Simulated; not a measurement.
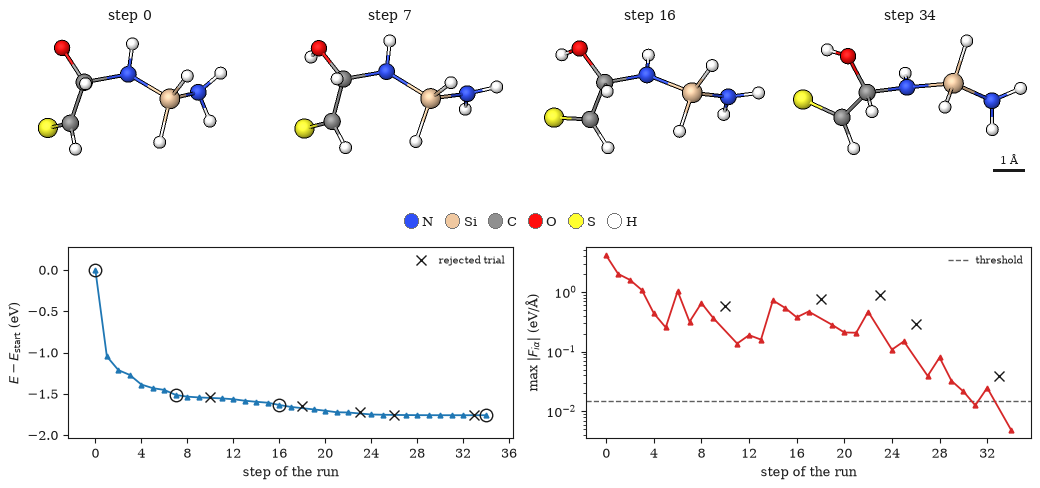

Frames of a relaxation of C2H8N2OSSi, marked on the history of the run. Style: ball-and-stick. Shown face on.

The run was meant to prepare an end point of a later path (inversion) calculation, from a guessed geometry; whether the relaxed structure still is that end point isn't judged here.

Level of theory: RKS B3LYP-D4/def2-SVP. Set-up: no spin polarisation; force threshold 0.015 eV/Å; at most 40 steps.

Q: Describe the path.

A: The atom that moves furthest after the best rigid fit is an H atom (1.62 Å). Largest moves by element: H 1.62 Å, S 1.24 Å, O 0.85 Å, N 0.65 Å, C 0.59 Å, Si 0.53 Å. Some distances before and after: C–N 1.550 → 1.447 Å, N–Si 1.631 → 1.724 Å, C–H 1.022 → 1.107 Å, N–Si 1.678 → 1.748 Å. Bond angles that change, for instance: Si–N–H 107.4° → 122.4°, N–C–O 103.3° → 115.2°, N–Si–N 96.2° → 107.8°. Among other motions, groups turn about C–O by about 40°, C–C by about 20°. Over 29 accepted moves (34 points after the start) the energy falls by 1.758 eV. Largest force component: 4.1 eV/Å at the start, 0.0049 eV/Å at the end. The line search rejected the trial steps at points 10, 18, 23, 26, 33 of the run, counted from 0. The forces were under the threshold at step 31 (counted from 0), but the run went on from there. From step 0 to 7: an H atom moves most (0.73 Å), energy −1.513 eV. From step 7 to 16: an H atom moves most (0.85 Å), energy −0.121 eV. From step 16 to 34: an H atom moves most (0.96 Å), energy −0.124 eV.

Run time: the B3LYP-D4/def2-SVP relaxation behind this (15 atoms in its input) took 3.3 min of wall time on 2 threads of Arm Neoverse V2, with a peak memory of 0.44 GiB. Command: `dft run input.yaml --threads 2 --pin off --max-ram 3072MiB --backend cpu --events-out ev --progress --plain --runs-dir out`. The host was shared, so the time is rough. The program was a development build.
